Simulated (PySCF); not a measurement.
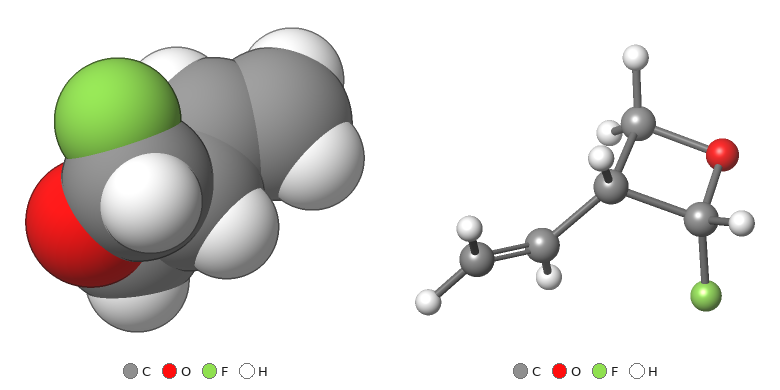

The same structure drawn twice, from different directions.

The geometry was computed by an optimisation with GFN2-xTB. No frequency run is at hand to confirm it as a minimum.

Count the atoms of each element.

Answer. C5H7FO, 14 atoms: 5 carbon, 7 hydrogen, 1 fluorine and 1 oxygen.

Which point group does it belong to?

Answer. C1.

More results for the same structure follow; atom numbers are the same in all pictures, views and colours differ.

### Shape

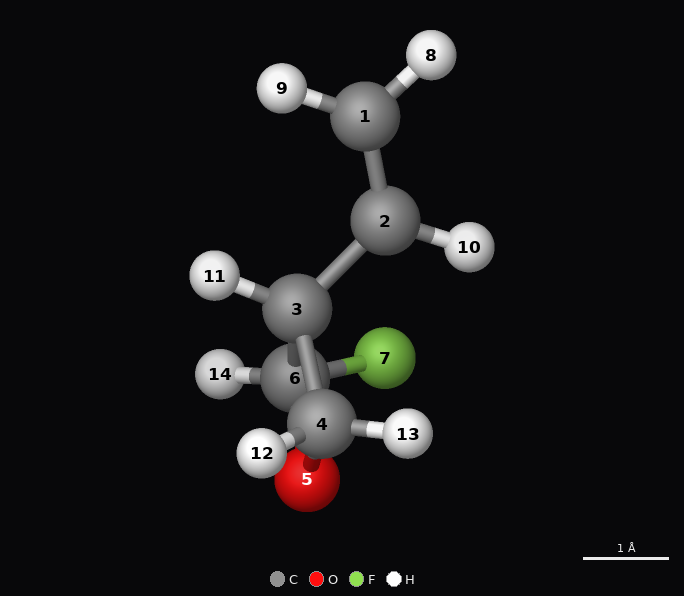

Numbered structure. No frequency run is at hand to confirm it as a minimum.

Describe the coordination of atom 5.

Answer. O5 has 2 neighbours (C4 at 1.44, C6 at 1.39 Å); the arrangement is bent.

What is the geometry at C1?

Answer. C1 has 3 neighbours (C2 at 1.32, H8 at 1.08, H9 at 1.08 Å); the arrangement is trigonal planar.

How are the neighbours of atom 2 arranged?

Answer. C2 has 3 neighbours (C1 at 1.32, C3 at 1.49, H10 at 1.08 Å); the arrangement is trigonal planar.

What is the dihedral angle C4–O5–C6–F7?

Answer. 111° in size, that is anticlinal.

### Quadrupole coupling

No frequency run is at hand to confirm it as a minimum. Electric field gradients from the ground-state density, PBE0/pcSseg-1 (PySCF 2.14.0), non-relativistic apart from any core potentials.

Give the largest field-gradient component, the quadrupole coupling constant and the asymmetry for 17O at O5 (Q = −25.6 mb), 2H at H8 (Q = 2.86 mb), 2H at H9 (Q = 2.86 mb).

```csv
atom,V_zz (a.u.),e²qQ/h (MHz),η
O5,−1.790,10.77,0.97
H8,0.339,0.228,0.05
H9,0.335,0.225,0.06
```

### Excitation

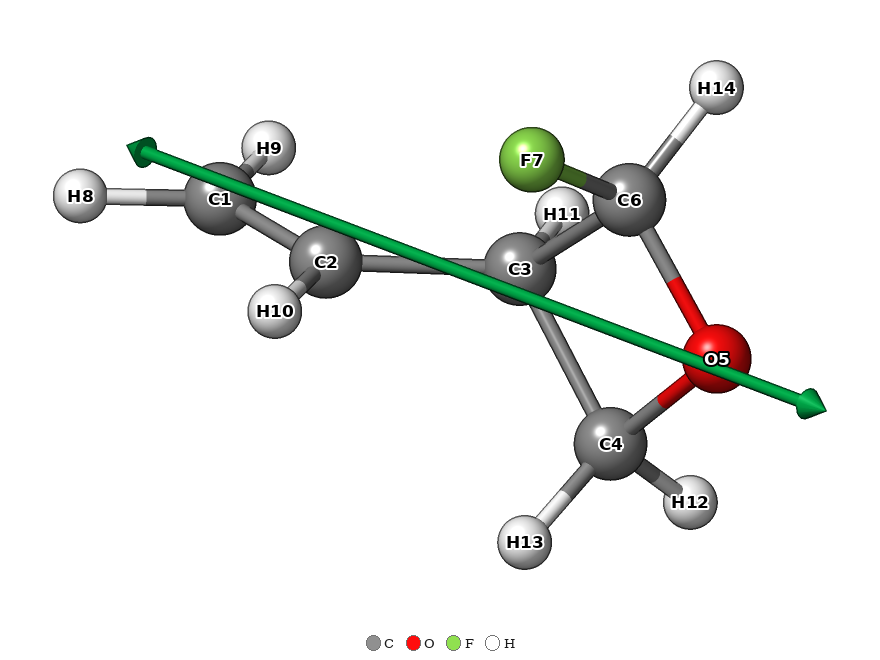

The double arrow shows the direction of the transition dipole to excited singlet state 1 (its length means nothing). No frequency run is at hand to confirm it as a minimum. Properties computed with TDDFT PBE0/def2-SVPD, vertical, gas phase, core orbitals frozen in the response (PySCF 2.14.0).

How is the transition polarised?

Answer. Nearly parallel to the C1–C2 bond.

Give its energy, strength and character.

Answer. 7.10 eV (175 nm), oscillator strength 0.073, mainly HOMO−1 → LUMO (weight 0.72); transition dipole 1.64 D.

### NMR shielding

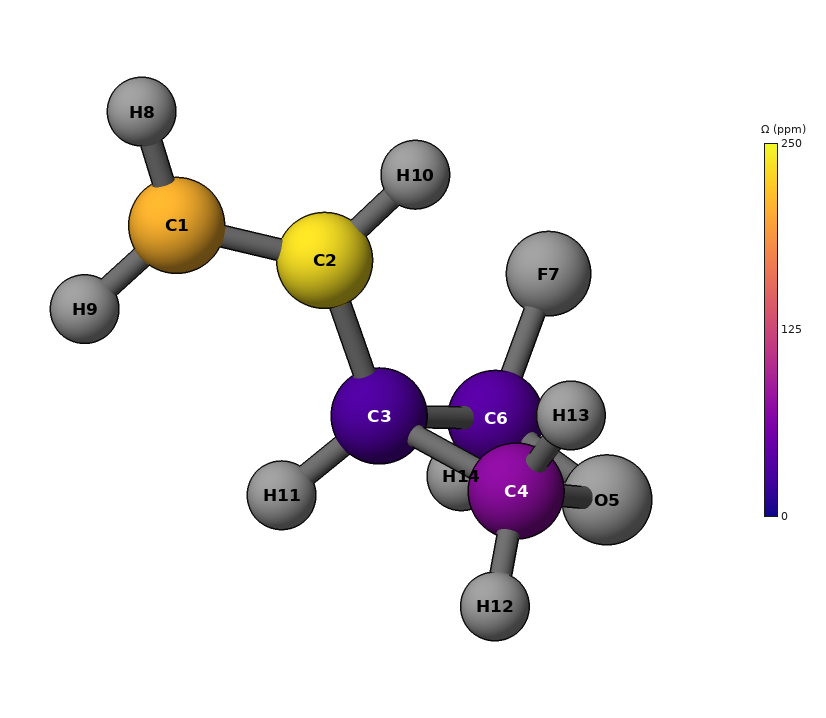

The C atoms are coloured by the span of their shielding tensor. No frequency run is at hand to confirm it as a minimum. Level of theory: GIAO PBE0/pcSseg-1 NMR shielding, non-relativistic, gas phase (PySCF 2.14.0). Principal shieldings σ11 ≤ σ22 ≤ σ33, span Ω = σ33 − σ11, skew κ = 3(σiso − σ22)/Ω.

Which C atom has the most anisotropic shielding?

Answer. C2, with a span of 235 ppm.

Give the shielding tensors of the C atoms.

```json
{"atom": "C1", "σ11": "−49.9", "σ22": "76.6", "σ33": "158.1", "σiso": "61.6", "Ω": "208.0", "κ": "−0.22"}
{"atom": "C2", "σ11": "−77.9", "σ22": "51.7", "σ33": "157.6", "σiso": "43.8", "Ω": "235.5", "κ": "−0.10"}
{"atom": "C3", "σ11": "116.0", "σ22": "144.2", "σ33": "150.3", "σiso": "136.9", "Ω": "34.3", "κ": "−0.65"}
{"atom": "C4", "σ11": "83.2", "σ22": "91.5", "σ33": "158.1", "σiso": "110.9", "Ω": "74.9", "κ": "0.78"}
{"atom": "C6", "σ11": "45.0", "σ22": "74.0", "σ33": "84.3", "σiso": "67.8", "Ω": "39.3", "κ": "−0.48"}
```

Shieldings and span in ppm.

Wall times with 14 atoms in the input: PBE0/pcSseg-1 NMR shielding, 32 s; TDDFT PBE0/def2-SVPD, 45 s. They ran on one thread of Intel Xeon Platinum 8259CL. Each time covers all that its run computed. The hosts were shared, so the times are rough.
